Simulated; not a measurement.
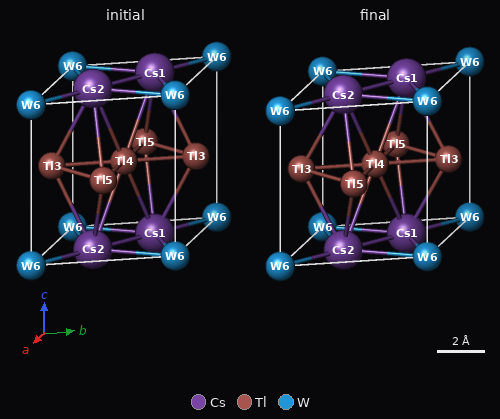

The structure of a crystal of Cs$_{2}$Tl$_{3}$W (built on the ScCo3B2 type) before (left) and after (right) a relaxation, at one scale.

Style: ball-and-stick. Shown: the cell of the calculation, slightly off an axis.

Theory: DFT PBE, scalar-relativistic, plane waves, PAW; settings changed.

The input:
```yaml
crystal:
  lattice:
    - [6.3627624533, 0.0, 0.0]
    - [-3.1813812266, 5.5103139228, 0.0]
    - [0.0, 0.0, 7.1620145742]
  atoms:
    - { symbol: Cs, position: [0.3333333333, 0.6666666667, 0.0] }
    - { symbol: Cs, position: [0.6666666667, 0.3333333333, 0.0] }
    - { symbol: Tl, position: [0.5, 0.0, 0.5] }
    - { symbol: Tl, position: [0.5, 0.5, 0.5] }
    - { symbol: Tl, position: [0.0, 0.5, 0.5] }
    - { symbol: W, position: [0.0, 0.0, 0.0] }
basis:
  ecutwfc: 420
kpoints:
  mp_grid: { grid: [6, 6, 6] }
hamiltonian:
  xc: pbe
scf:
  occupations: { method: gaussian, width: 0.1 }
output:
  forces: true
  eigenvalues: true
  stress: true
relax:
  adjacent_minimum: "off"
  f_tol: 0.1
  max_steps: 80
  cell: { stress_tol: 0.05 }
  max_displacement: 0.1
```

Run as
```bash
dft run input.yaml --threads 1 --pin off --max-ram 2560MiB --backend cpu --events-out ev --progress --plain --runs-dir out
```

### Describe what moved and what it gained.

The atoms keep their places relative to the cell (all moves are under 0.005 Å). Cell: a = b 6.363 → 6.497 Å (+2.1 %), c 7.162 → 6.925 Å (−3.3 %). Volume +0.8 %. Some distances before and after: Cs1–Tl3 4.025 → 3.938 Å, Cs1–W6 3.674 → 3.751 Å, Cs1–Cs2 3.674 → 3.751 Å, Tl3–Tl4 3.181 → 3.249 Å. The space group stays P6/mmm (No. 191). Over 3 accepted moves (4 points after the start) the energy falls by 7.7 meV per atom. All forces vanish by symmetry, so only the cell relaxes. Pressure: 0.42 GPa at the start and 0.00 GPa at the end. At 1 point the geometry stayed and the basis and grid were re-selected for the new cell (energy shift of less than 0.05 meV per atom at most each time). The run took 100 s on 1 thread of Arm Neoverse V1 (shared host), peak memory 0.63 GiB.
